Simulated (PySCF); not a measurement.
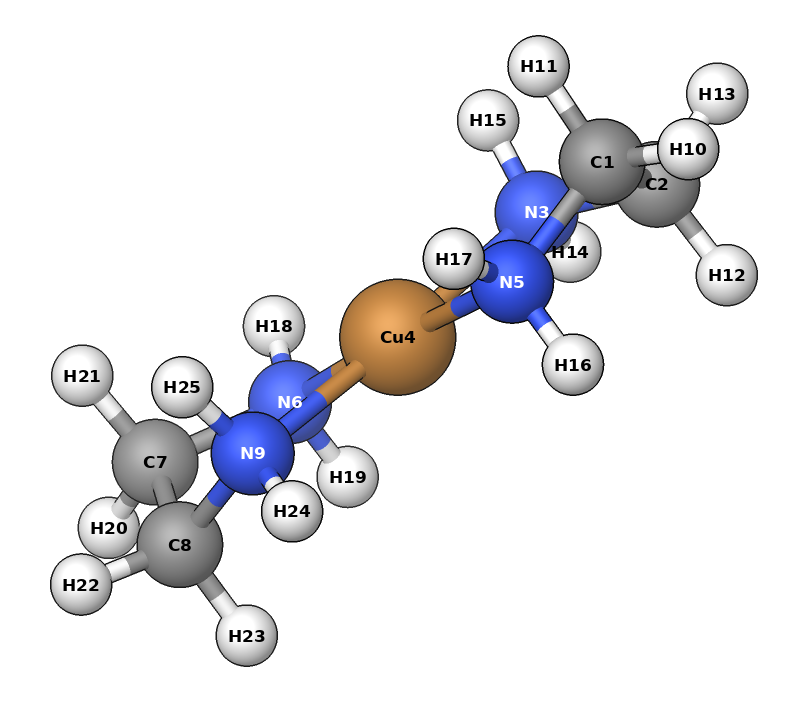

Numbered structure. The species has charge +2 and is a spin doublet. The geometry was computed by an optimisation with PBE0-D3(BJ)/def2-SVP. No frequency run is at hand to confirm it as a minimum. Other spin states may lie lower.

Give the bond lengths. Leave out bonds to hydrogen.

```
  bond  length (Å)
 C1–C2       1.512
 C1–N5       1.482
 C2–N3       1.482
N3–Cu4       2.051
Cu4–N5       2.050
Cu4–N6       2.051
Cu4–N9       2.051
 N6–C7       1.482
 C7–C8       1.511
 C8–N9       1.482
```

The PBE0-D3(BJ)/def2-SVP geometry optimisation behind this (25 atoms in its input) took 3.9 min of wall time on one thread (processor not recorded).
